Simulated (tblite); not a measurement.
## Geometry relaxation, with input and output: C₃H₉Cl₂NSi₃

System: C₃H₉Cl₂NSi₃.
Method: GFN2-xTB geometry optimisation, gas phase (tblite 0.8.0).

It belongs to a series of runs on one base structure; here: H on Si replaced by CH2SiH3.

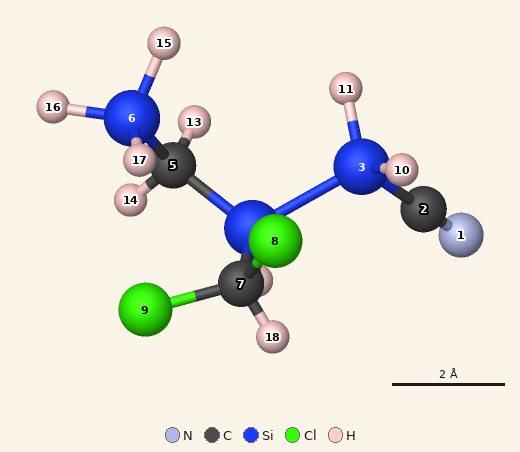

The starting structure (ball-and-stick view, seen at a tilt; atoms are numbered from 1 in the order of the input). Bond lengths as drawn: C–Cl 1.77 to 1.79 Å, C–H 1.12 to 1.13 Å, C–N 1.14 Å, C–Si 1.84 to 1.86 Å, H–Si 1.47 to 1.48 Å and Si–Si 2.26 Å.

Results in brief

| quantity | value |
| --- | --- |
| outcome | converged |
| total energy | −765.9246 eV |
| hardware | 1 CPU thread, shared host |
| wall time | 1.6 s |
| peak memory | 0.18 GiB |

Input file
```
{"job": {"kind": "relax", "xc": "GFN2-xTB", "basis": "xTB"}, "charge": 0, "multiplicity": 1}
N     -4.639900    -0.474700    -0.298100
C     -3.609200    -0.406600     0.190400
Si    -1.934000    -0.324100     0.959800
Si    -0.395200     0.252800    -0.589300
C      0.922700    -1.052100    -0.754200
Si     2.370200    -0.849800     0.358000
C      0.246900     1.968000    -0.358800
Cl     0.486600     2.440100     1.327000
Cl     1.726200     2.147900    -1.346300
H     -2.031900     0.655900     2.046700
H     -1.560600    -1.654900     1.494500
H     -1.136900     0.228300    -1.863800
H      0.437600    -2.037400    -0.522600
H      1.234200    -1.057700    -1.839300
H      2.212300    -1.649400     1.591400
H      3.527700    -1.412400    -0.343600
H      2.639300     0.552500     0.728500
H     -0.504700     2.679700    -0.792000
```

The first line tells a small driver script what to run in tblite; the rest is the geometry in Å.

Run as:
```bash
OMP_NUM_THREADS=1 python <driver script> task.json out
```

Output
```
step      E/eV     max force
  0    -765.38252    2.054
  1    -765.56692    0.794
  2    -765.59738    2.462
  3    -765.64728    0.996
  4    -765.69188    0.822
  5    -765.75985    0.434
  6    -765.77308    0.398
  7    -765.78864    0.226
  8    -765.79713    0.223
  9    -765.80775    0.227
 10    -765.81508    0.227
 11    -765.82002    0.163
 12    -765.82299    0.153
 13    -765.82547    0.133
 14    -765.82801    0.139
 15    -765.83061    0.135
 16    -765.83265    0.095
 17    -765.83380    0.097
 18    -765.83448    0.082
 19    -765.83526    0.085
 20    -765.83658    0.114
 21    -765.83863    0.147
 22    -765.84116    0.141
 23    -765.84366    0.138
 24    -765.84589    0.145
 25    -765.84836    0.152
 26    -765.85221    0.208
 27    -765.85748    0.191
 28    -765.86149    0.138
 29    -765.86342    0.091
 30    -765.86496    0.078
 31    -765.86634    0.092
 32    -765.86798    0.118
 33    -765.86984    0.128
 34    -765.87155    0.084
 35    -765.87289    0.103
 36    -765.87402    0.096
 37    -765.87517    0.112
 38    -765.87655    0.108
 39    -765.87805    0.098
 40    -765.87932    0.112
 41    -765.88025    0.148
 42    -765.88136    0.101
 43    -765.88256    0.070
 44    -765.88344    0.085
 45    -765.88472    0.078
 46    -765.88606    0.094
 47    -765.88747    0.086
 48    -765.88872    0.084
 49    -765.88986    0.075
 50    -765.89112    0.084
 51    -765.89277    0.110
 52    -765.89483    0.127
 53    -765.89703    0.130
 54    -765.89883    0.095
 55    -765.89989    0.067
 56    -765.90056    0.064
 57    -765.90130    0.070
 58    -765.90227    0.096
 59    -765.90298    0.123
 60    -765.90426    0.070
 61    -765.90510    0.063
 62    -765.90576    0.047
 63    -765.90612    0.057
 64    -765.90678    0.068
 65    -765.90736    0.075
 66    -765.90792    0.061
 67    -765.90837    0.048
 68    -765.90889    0.053
 69    -765.90961    0.058
 70    -765.91058    0.068
 71    -765.91152    0.074
 72    -765.91234    0.086
 73    -765.91313    0.087
 74    -765.91381    0.075
 75    -765.91439    0.064
 76    -765.91497    0.053
 77    -765.91561    0.062
 78    -765.91629    0.049
 79    -765.91688    0.053
 80    -765.91733    0.046
 81    -765.91766    0.053
 82    -765.91819    0.057
 83    -765.91882    0.079
 84    -765.91950    0.075
 85    -765.91989    0.039
 86    -765.92004    0.022
 87    -765.92013    0.022
 88    -765.92024    0.031
 89    -765.92036    0.031
 90    -765.92047    0.031
 91    -765.92055    0.024
 92    -765.92061    0.018
 93    -765.92069    0.020
 94    -765.92077    0.020
 95    -765.92086    0.023
 96    -765.92094    0.026
 97    -765.92101    0.019
 98    -765.92108    0.021
 99    -765.92117    0.030
100    -765.92128    0.031
101    -765.92138    0.024
102    -765.92144    0.016
103    -765.92149    0.016
104    -765.92155    0.023
105    -765.92165    0.032
106    -765.92181    0.034
107    -765.92200    0.036
108    -765.92216    0.042
109    -765.92226    0.052
110    -765.92233    0.032
111    -765.92240    0.030
112    -765.92249    0.021
113    -765.92261    0.034
114    -765.92281    0.043
115    -765.92302    0.049
116    -765.92315    0.029
117    -765.92321    0.017
118    -765.92325    0.019
119    -765.92333    0.030
120    -765.92345    0.042
121    -765.92360    0.034
122    -765.92374    0.022
123    -765.92381    0.016
124    -765.92386    0.021
125    -765.92392    0.022
126    -765.92398    0.021
127    -765.92405    0.019
128    -765.92411    0.018
129    -765.92415    0.015
130    -765.92419    0.017
131    -765.92422    0.014
132    -765.92425    0.013
133    -765.92427    0.012
134    -765.92429    0.012
135    -765.92431    0.014
136    -765.92434    0.023
137    -765.92439    0.033
138    -765.92446    0.037
139    -765.92453    0.027
140    -765.92458    0.011
141    -765.92460    0.009
```

Trajectory as extended XYZ (Å, eV, eV/Å), 6 of the 142 frames kept, from step=0 to step=141
```
18
Properties=species:S:1:pos:R:3:forces:R:3 step=0 energy=-765.38252
N    -4.6399   -0.4747   -0.2981   -0.4090   0.0120  -0.2160
C    -3.6092   -0.4066    0.1904    0.0220  -0.1570   0.1250
Si   -1.9340   -0.3241    0.9598    0.3700  -0.0880   1.0680
Si   -0.3952    0.2528   -0.5893   -1.0980  -1.2640  -0.7000
C     0.9227   -1.0521   -0.7542   -0.8640  -1.0610  -1.5150
Si    2.3702   -0.8498    0.3580    1.7040   0.0560   1.1460
C     0.2469    1.9680   -0.3588   -0.2670   1.7690  -0.6620
Cl    0.4866    2.4401    1.3270    0.1550   0.0650   0.0070
Cl    1.7262    2.1479   -1.3463   -0.0910   0.2630   0.1080
H    -2.0319    0.6559    2.0467   -0.2150  -0.1240   0.0730
H    -1.5606   -1.6549    1.4945   -0.3490   0.1740  -0.0420
H    -1.1369    0.2283   -1.8638    0.1190   0.2760  -0.2590
H     0.4376   -2.0374   -0.5226    0.4450   0.7330  -0.4890
H     1.2342   -1.0577   -1.8393   -0.1900  -0.2310   1.1010
H     2.2123   -1.6494    1.5914   -0.1280   0.1800  -0.1450
H     3.5277   -1.4124   -0.3436    0.0690   0.0640  -0.0010
H     2.6393    0.5525    0.7285   -0.0010  -0.3800   0.0020
H    -0.5047    2.6797   -0.7920    0.7260  -0.2880   0.3980
18
Properties=species:S:1:pos:R:3:forces:R:3 step=28 energy=-765.86149
N    -4.6894   -0.5490   -0.2002   -0.0150   0.0060  -0.0070
C    -3.6597   -0.4414    0.2913   -0.0070   0.0250  -0.0090
Si   -1.9628   -0.2806    1.0573    0.0840  -0.0190   0.0070
Si   -0.4712    0.1871   -0.6697   -0.0820   0.0600   0.0930
C     1.0180   -0.9781   -0.8068   -0.0100  -0.0520  -0.0960
Si    2.4713   -0.9435    0.4340   -0.0250  -0.0250   0.0270
C     0.1584    2.0122   -0.4640    0.0730  -0.0150  -0.1130
Cl    0.6121    2.3680    1.2161   -0.0430  -0.0060   0.0490
Cl    1.5707    2.2886   -1.5176   -0.0910  -0.0050   0.0220
H    -2.1369    0.6893    2.1426   -0.0070   0.0140  -0.0490
H    -1.7877   -1.6116    1.6510    0.0500  -0.0250   0.0100
H    -1.1047    0.2294   -2.0051   -0.0250   0.0400   0.0320
H     0.6254   -1.9957   -0.8145    0.0090  -0.0370  -0.0370
H     1.4353   -0.8156   -1.8007    0.0730  -0.0200  -0.0410
H     2.0392   -1.7072    1.6044   -0.0160   0.0180   0.0970
H     3.6174   -1.6181   -0.1820   -0.0210   0.0080  -0.0110
H     2.8398    0.4153    0.8018    0.0270   0.0290   0.0050
H    -0.5839    2.7571   -0.7498    0.0270   0.0030   0.0210
18
Properties=species:S:1:pos:R:3:forces:R:3 step=56 energy=-765.90056
N    -4.6194   -0.5509   -0.1313    0.0140  -0.0390   0.0230
C    -3.5814   -0.4953    0.3518    0.0130   0.0080  -0.0090
Si   -1.8655   -0.3198    1.0778   -0.0170   0.0100  -0.0150
Si   -0.4683    0.1519   -0.7184    0.0420   0.0290  -0.0380
C     1.0833   -0.9215   -0.9269    0.0010  -0.0150   0.0170
Si    2.3514   -0.9903    0.5004    0.0220  -0.0080   0.0140
C     0.1103    1.9906   -0.4813    0.0090   0.0180  -0.0370
Cl    0.6560    2.2708    1.1890   -0.0150   0.0170   0.0350
Cl    1.4285    2.3945   -1.6007    0.0020  -0.0250  -0.0160
H    -2.0472    0.7409    2.0715    0.0050   0.0100   0.0320
H    -1.6245   -1.5879    1.7740   -0.0090  -0.0210  -0.0330
H    -1.1597    0.2197   -2.0210   -0.0220   0.0020  -0.0050
H     0.7716   -1.9426   -1.1451   -0.0520  -0.0170   0.0000
H     1.6126   -0.5775   -1.8164   -0.0010   0.0090  -0.0110
H     1.6890   -1.5111    1.7005   -0.0290   0.0430   0.0040
H     3.4144   -1.9153    0.1033    0.0210  -0.0160  -0.0090
H     2.9176    0.3321    0.7348    0.0220  -0.0070   0.0200
H    -0.6775    2.7181   -0.6736   -0.0080   0.0020   0.0290
18
Properties=species:S:1:pos:R:3:forces:R:3 step=85 energy=-765.91989
N    -4.6006   -0.7245   -0.0494   -0.0030   0.0040  -0.0020
C    -3.5463   -0.5850    0.3779    0.0350  -0.0090   0.0150
Si   -1.8113   -0.3553    1.0400   -0.0390   0.0050   0.0030
Si   -0.4639    0.2334   -0.7576   -0.0030   0.0010  -0.0080
C     1.0495   -0.8978   -0.9327    0.0140  -0.0140  -0.0100
Si    2.2781   -0.9803    0.5303    0.0180   0.0270   0.0010
C     0.1471    2.0573   -0.5003    0.0010  -0.0030   0.0110
Cl    0.6993    2.3110    1.1750    0.0000  -0.0140  -0.0260
Cl    1.4718    2.4307   -1.6234   -0.0070  -0.0150   0.0130
H    -1.9786    0.6176    2.1226   -0.0080   0.0000   0.0030
H    -1.5100   -1.6713    1.6197   -0.0020   0.0140  -0.0140
H    -1.1651    0.3288   -2.0529    0.0030   0.0010  -0.0070
H     0.6874   -1.9080   -1.1260   -0.0210  -0.0110   0.0030
H     1.6075   -0.6084   -1.8231    0.0090   0.0180  -0.0120
H     1.5161   -1.2231    1.7594    0.0080  -0.0080   0.0100
H     3.2043   -2.0891    0.2819   -0.0200   0.0070   0.0070
H     3.0302    0.2657    0.6304    0.0090   0.0020  -0.0030
H    -0.6242    2.8046   -0.6835    0.0060  -0.0050   0.0150
18
Properties=species:S:1:pos:R:3:forces:R:3 step=113 energy=-765.92261
N    -4.6194   -0.7528   -0.0540    0.0040  -0.0040   0.0030
C    -3.5650   -0.6060    0.3707   -0.0100   0.0050  -0.0140
Si   -1.8335   -0.3501    1.0257    0.0140  -0.0080   0.0200
Si   -0.4769    0.2311   -0.7686    0.0100   0.0050   0.0320
C     1.0398   -0.8974   -0.9304    0.0050   0.0060  -0.0010
Si    2.2824   -0.9460    0.5253    0.0150  -0.0010  -0.0130
C     0.1633    2.0391   -0.4814    0.0020   0.0050  -0.0010
Cl    0.7458    2.2313    1.1902   -0.0050   0.0060   0.0000
Cl    1.4799    2.4151   -1.6128   -0.0090  -0.0070   0.0040
H    -2.0133    0.6233    2.1070   -0.0020  -0.0050  -0.0130
H    -1.5116   -1.6609    1.6062   -0.0070   0.0110   0.0000
H    -1.1665    0.3399   -2.0672   -0.0040   0.0080  -0.0190
H     0.6815   -1.9124   -1.1058    0.0010  -0.0040   0.0030
H     1.5922   -0.6158   -1.8275    0.0010  -0.0090  -0.0040
H     1.5373   -1.1239    1.7759    0.0060  -0.0010  -0.0040
H     3.1699   -2.0913    0.3014   -0.0090   0.0040   0.0140
H     3.0793    0.2762    0.5651   -0.0100  -0.0120  -0.0100
H    -0.5941    2.8071   -0.6314   -0.0040  -0.0010   0.0060
18
Properties=species:S:1:pos:R:3:forces:R:3 step=141 energy=-765.92460
N    -4.6186   -0.7832   -0.1121    0.0040  -0.0020  -0.0030
C    -3.5737   -0.6203    0.3298   -0.0030  -0.0020  -0.0020
Si   -1.8592   -0.3419    1.0207    0.0010  -0.0020   0.0040
Si   -0.4748    0.2329   -0.7535    0.0010   0.0020   0.0000
C     1.0235   -0.9203   -0.9202   -0.0050   0.0020  -0.0010
Si    2.3124   -0.9257    0.4953   -0.0060  -0.0020  -0.0030
C     0.1747    2.0329   -0.4392   -0.0030  -0.0010   0.0000
Cl    0.7658    2.2007    1.2321    0.0010  -0.0030  -0.0010
Cl    1.4855    2.4183   -1.5728    0.0000  -0.0030  -0.0030
H    -2.0756    0.6458    2.0815    0.0020   0.0030  -0.0010
H    -1.5401   -1.6399    1.6285    0.0000  -0.0010   0.0050
H    -1.1513    0.3662   -2.0581    0.0020   0.0060   0.0010
H     0.6475   -1.9366   -1.0441   -0.0010   0.0010   0.0050
H     1.5494   -0.6828   -1.8457    0.0010   0.0020   0.0010
H     1.6094   -1.0316    1.7777    0.0040   0.0030  -0.0060
H     3.1722   -2.0972    0.3068    0.0010  -0.0030  -0.0020
H     3.1258    0.2838    0.4349    0.0030   0.0010   0.0080
H    -0.5816    2.8050   -0.5734    0.0000   0.0010  -0.0010
```

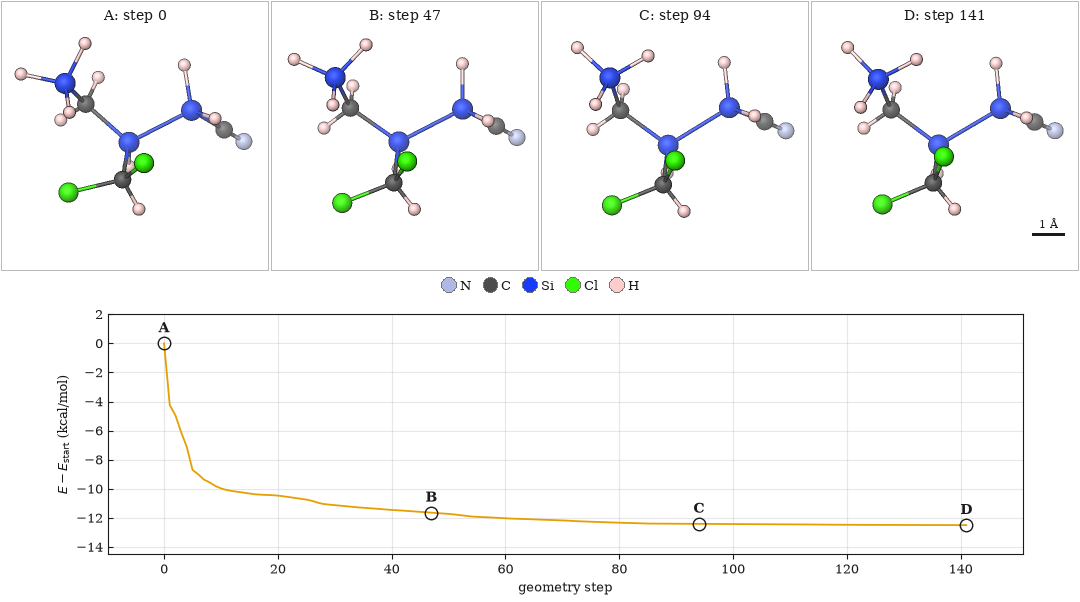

Frames of the relaxation (ball-and-stick view, seen at a tilt) above the curves, on which the letters mark them (steps are counted from 0).

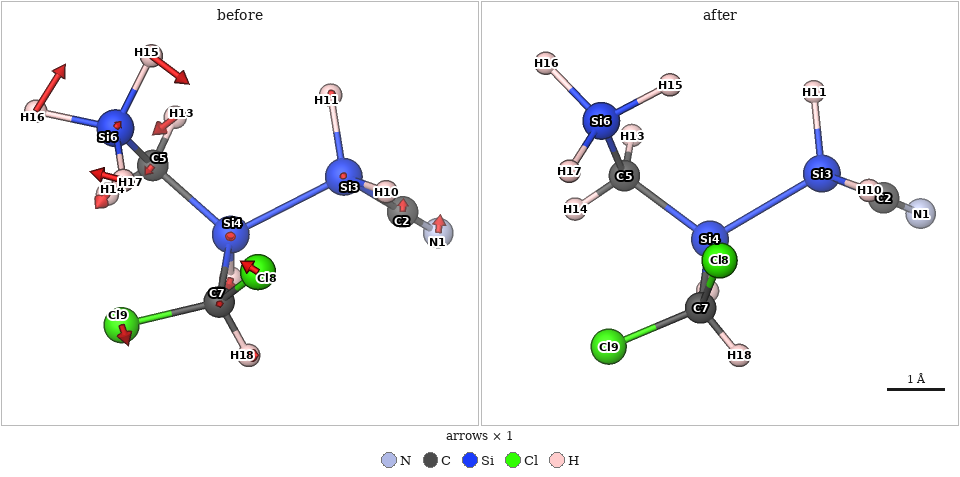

Before (left) and after (right) the relaxation, at one scale (ball-and-stick view, seen at a tilt). The red arrows give the displacements, at true length. Over 141 geometry steps the energy falls by 12.5 kcal/mol. Largest force component: 1.8 eV/Å at the start, 0.008 eV/Å at the end. H16 moves most after the best rigid fit: 1.01 Å. By element the largest moves are H 1.01 Å, Cl 0.42 Å, N 0.35 Å, C 0.25 Å, Si 0.18 Å. Among the contacts that change: Si4–C7 1.846 → 1.939 Å, C5–Si6 1.837 → 1.914 Å, Si3–Si4 2.258 → 2.323 Å, C5–H14 1.129 → 1.091 Å. Among the angles that change: Si3–Si4–H12 104.2° → 115.1°, C2–Si3–H11 109.8° → 102.7°, C5–Si4–C7 114.6° → 108.3°. (Atoms are counted from 1 in the order of the input.)

Hardware used: one thread of AMD EPYC 9R45. The machine was shared with other jobs.
